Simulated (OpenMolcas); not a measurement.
**Excited-state calculation, with input and output: SiBrF (part 1 of 2)**

The run: excited-state calculation of SiBrF, SMILES F[Si]Br. Method and program: CASSCF/ANO-S-VDZ (OpenMolcas 26.06).

The geometry comes from this level: GFN2-xTB.

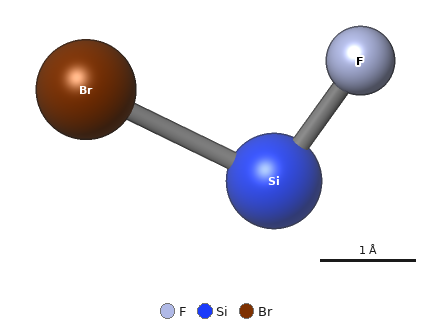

Fig. 1: The structure (ball-and-stick view, seen at a tilt).

**Input**
```
>>> EXPORT MOLCAS_PRINT=2

&gateway
  basisset
  F.ANO-S-VDZ....
  F1 0.372700 1.284500 0.335180 angstrom
  End of Basis
  basisset
  Si.ANO-S-VDZ....
  Si2 -0.727860 0.318490 -0.360400 angstrom
  End of Basis
  basisset
  Br.ANO-S-VDZ....
  Br3 0.355150 -1.602990 0.025210 angstrom
  End of Basis
  ricd

&seward

&rasscf
  fileorb = $CurrDir/step2.RasOrb
  spin = 1
  nactel = 4 0 0
  inactive = 27
  ras2 = 3
  ciroot = 2 2 1
  orblisting = Nothing
  orbappear = Compact

&rassi
  nrofjobiphs = 1 all
```

Run as:
```bash
export MOLCAS_MEM=1860
pymolcas step3.inp > step3.log
```

**The program's output**
```
--- Start Module: gateway ---

                                              &GATEWAY

                       available to each process: 1.9 GB of memory, 1 thread

++    Symmetry information:
      ---------------------

                    Character Table for C1

                             E
                    a        1  x, y, xy, Rz, z, xz, Ry, yz, Rx, I
--

++    Basis set information:
      ----------------------

      Basis set label: F.ANO-S...3S2P.

      Electronic valence basis set:
      ------------------
      Associated Effective Charge   9.000000 au
      Associated Actual Charge      9.000000 au
      Nuclear Model: Point charge

      Shell  nPrim  nBasis  Cartesian Spherical Contaminant
         s      10       3        X
         p       6       2        X

      Basis set label: SI.ANO-S...4S3P.

      Electronic valence basis set:
      ------------------
      Associated Effective Charge  14.000000 au
      Associated Actual Charge     14.000000 au
      Nuclear Model: Point charge

      Shell  nPrim  nBasis  Cartesian Spherical Contaminant
         s      13       4        X
         p      10       3        X

      Basis set label: BR.ANO-S...5S4P1D.

      Electronic valence basis set:
      ------------------
      Associated Effective Charge  35.000000 au
      Associated Actual Charge     35.000000 au
      Nuclear Model: Point charge

      Shell  nPrim  nBasis  Cartesian Spherical Contaminant
         s      17       5        X
         p      15       4        X
         d       9       1                 X
--

++    Molecular structure info:
      -------------------------

                    ************************************************
                    **** Cartesian Coordinates / bohr, angstrom ****
                    ************************************************

     Center  Label                x              y              z                     x              y              z
        1      F1               0.704301       2.427353       0.633398              0.372700       1.284500       0.335180
        2      SI2             -1.375456       0.601859      -0.681057             -0.727860       0.318490      -0.360400
        3      BR3              0.671136      -3.029212       0.047640              0.355150      -1.602990       0.025210

                    ***************************************
                    *    InterNuclear Distances / bohr    *
                    ***************************************

               1 F1            2 SI2           3 BR3
    1 F1       0.000000
    2 SI2      3.063595        0.000000
    3 BR3      5.488016        4.231337        0.000000

                    *******************************************
                    *    InterNuclear Distances / angstrom    *
                    *******************************************

               1 F1            2 SI2           3 BR3
    1 F1       0.000000
    2 SI2      1.621184        0.000000
    3 BR3      2.904133        2.239127        0.000000
--

            Nuclear Potential Energy            214.32858022 au

--- Stop Module: gateway /rc=_RC_ALL_IS_WELL_ ---
--- Module gateway spent 1 second ---

--- Start Module: seward ---

                                              &SEWARD

                       available to each process: 1.9 GB of memory, 1 thread

               SEWARD will generate:
                  Multipole Moment integrals up to order  2
                  Kinetic Energy integrals
                  Nuclear Attraction integrals (point charge)
                  One-Electron Hamiltonian integrals
                  Velocity integrals
                  Orbital angular momentum around (  0.2213  -1.3989  -0.0259 )
                  Velocity quadrupole around (  0.2213  -1.3989  -0.0259 )
                  RI decomposed two-electron repulsion integrals stored Cholesky style
                   - acCD auxiliary basis
                   - CD Threshold:   1.00E-04

                   Integrals are discarded if absolute value <: 1.00E-14
                   Integral cutoff threshold is set to       <: 1.00E-16

            Nuclear Potential Energy            214.32858022 au

      Basis set specifications :
      Symmetry species         a
      Basis functions           44

--- Stop Module: seward /rc=_RC_ALL_IS_WELL_ ---

--- Start Module: rasscf ---

                                              &RASSCF

                       available to each process: 1.9 GB of memory, 1 thread

      Header of the ONEINT file:
      --------------------------

      OrdInt status: non-squared

      Cartesian coordinates in angstrom:
      -----------------------------------------------------
      No.  Label        X            Y            Z
      -----------------------------------------------------
       1   F1         0.37270000   1.28450000   0.33518000
       2   SI2       -0.72786000   0.31849000  -0.36040000
       3   BR3        0.35515000  -1.60299000   0.02521000
      -----------------------------------------------------
      Nuclear repulsion energy =  214.32858022

++    Wave function specifications:
      -----------------------------

      Number of closed shell electrons          54
      Number of electrons in active shells       4
      Max number of holes in RAS1 space          0
      Max nr of electrons in RAS3 space          0
      Number of inactive orbitals               27
      Number of active orbitals                  3
      Number of secondary orbitals              14
      Spin quantum number                      0.0
      State symmetry                             1
--

++    Orbital specifications:
      -----------------------

      Symmetry species                           1
                                                 a
      Frozen orbitals                            0
      Inactive orbitals                         27
      Active orbitals                            3
      RAS1 orbitals                              0
      RAS2 orbitals                              3
      RAS3 orbitals                              0
      Secondary orbitals                        14
      Deleted orbitals                           0
      Number of basis functions                 44
--

++    CI expansion specifications:
      ----------------------------

      Number of CSFs                             6
      Number of spin combinations                6
      Number of determinants                     9
      Number of root(s) required                 2
      Root chosen for geometry opt.              2
      CI roots used                              1     2
      weights                                0.500 0.500
      highest root included in the CI            2
      max. size of the explicit Hamiltonian      6
--

++    Optimization specifications:
      ----------------------------

      RASSCF algorithm: LK RI/DF
      Maximum number of macro iterations       200
      Maximum number of SX iterations          100
      Threshold for RASSCF energy            1.000E-08
      Threshold for max MO rotation          1.000E-01
      Threshold for max BLB element          1.000E-04
      Level shift parameter                  5.000E-01
      Make Quasi-Newton update
--

      The MO-coefficients are taken from the file:
      step2.RasOrb
      Title: RASSCF average (pseudo-natural) orbitals

      Total molecular charge    0.00

      ************************************************************************************************************************
      *                                            Wave function control section                                             *
      ************************************************************************************************************************

                                         RASSCF iterations: Energy and convergence statistics
                                         ----------------------------------------------------

          iter iter root      energy       change     param      element    value   shift minimum  type update hh:mm:ss
 Nr of preliminary CI iterations:   1
      Total energies have been shifted. Add                -2000.00 au
        1   1    3    0  -960.71630760    0.00E+00  -3.49E-05   27  32 1  5.88E-05   0.34   0.00    SX    NO    0:00:00
        2   1    3    0  -960.71630763   -2.48E-08* -2.34E-05   27  32 1  3.95E-05   0.34   0.00    SX    NO    0:00:00
        3   1    3    0  -960.71630763   -2.92E-09  -1.35E-05   27  32 1  2.27E-05   0.34   0.00    SX    NO    0:00:00
        4   1    3    0  -960.71630764   -2.99E-09   1.57E-05   27  32 1  1.52E-05   0.34   0.00    SX    NO    0:00:00
      Convergence after  4 iterations
        5   1    3    0  -960.71630764   -2.75E-09   1.57E-05   27  32 1  8.95E-06   0.34   0.00    SX    NO    0:00:00

      ************************************************************************************************************************
                                                      Wave function printout:
                       occupation of active orbitals, and spin coupling of open shells (u,d: Spin up or down)
      ************************************************************************************************************************

      Note: transformation to natural orbitals
      has been made, which may change the order of the CSFs.

      printout of CI-coefficients larger than  0.05 for root  1
      energy=   -2960.814301
      conf/sym  111     Coeff  Weight
             1  220   0.94821 0.89909
             2  2ud   0.31627 0.10003

      printout of CI-coefficients larger than  0.05 for root  2
      energy=   -2960.618315
      conf/sym  111     Coeff  Weight
             1  220  -0.31591 0.09980
             2  2ud   0.94823 0.89913

      Natural orbitals and occupation numbers for root  1
      sym 1:   1.999236   1.992982   0.007782

      Natural orbitals and occupation numbers for root  2
      sym 1:   1.999332   1.432017   0.568650

      ************************************************************************************************************************
      *                                                    Final results                                                     *
      ************************************************************************************************************************

++    Final optimization conditions:
      ------------------------------

      Average CI energy                           -2960.71630764
      RASSCF energy for state  2                  -2960.61831454
      Super-CI energy                                -0.00000000
      RASSCF energy change                           -0.00000000
      Max change in MO coefficients               2.063E-05
      Max non-diagonal density matrix element     1.566E-05
      Maximum BLB matrix element                  8.952E-06
      (orbital pair  27,  32 in symmetry   1)
      Norm of electronic gradient            1.135E-01
--

      Final state energy(ies):
      ------------------------

::    RASSCF root number  1 Total energy:  -2960.81430074
::    RASSCF root number  2 Total energy:  -2960.61831454
      Von Neumann Entropy (Root   1) =  0.03676

      Mulliken population analysis for root number:  1
      -----------------------------------------------

++    Molecular charges:
      ------------------

      Mulliken charges per centre
      ---------------------------

                F1      SI2     BR3
      Total    9.6252 13.0117 35.3631

      N-E     -0.6252  0.9883 -0.3631

      Total electronic charge=   58.000000

      Total            charge=   -0.000000
--

      Expectation values of various properties for root number:  1
      -----------------------------------------------------------

++    Molecular properties:
      ---------------------
```

Cost: the OpenMolcas run behind this (3 atoms in its input) took 3.6 s of wall time on one thread of Arm Neoverse V1. The host was shared with other jobs.
